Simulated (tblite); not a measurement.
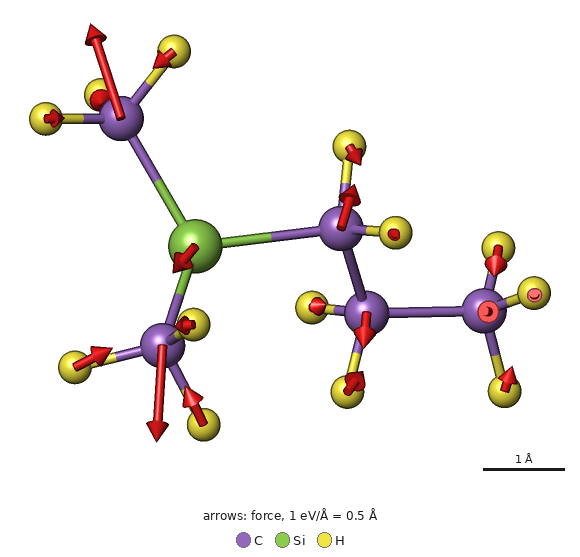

Starting geometry of C5H13Si (multiplicity 2) with the computed forces as red arrows. A ball-and-stick model, seen at a tilt.

These are results of GFN2-xTB geometry optimisation, gas phase in tblite, not measurements. 

Q: What follows when this structure is relaxed?

A: It isn't relaxed: the largest force vector, on a C atom, is 2.71 eV/Å. The final displacements have little in common with the starting forces (cosine between the two patterns 0.16). The largest moves after the best rigid fit, 0.90 Å, are those of H atoms. Largest moves by element: H 0.90 Å, C 0.49 Å, Si 0.37 Å. Some distances before and after: C–Si 1.832 → 1.908 Å, C–Si 1.853 → 1.914 Å, C–H 1.138 → 1.085 Å, C–H 1.114 → 1.092 Å. Bond angles that change, for instance: C–C–Si 104.8° → 113.5°, Si–C–H 116.3° → 109.3°, C–Si–C 116.4° → 110.1°. Among other motions, groups turn about C–Si by about 35°, C–Si by about 35°, C–C by about 20°. The energy falls by 62.8 kJ/mol in 135 geometry steps. Cost: 0.78 s on 1 thread of Arm Neoverse V2 (shared host).
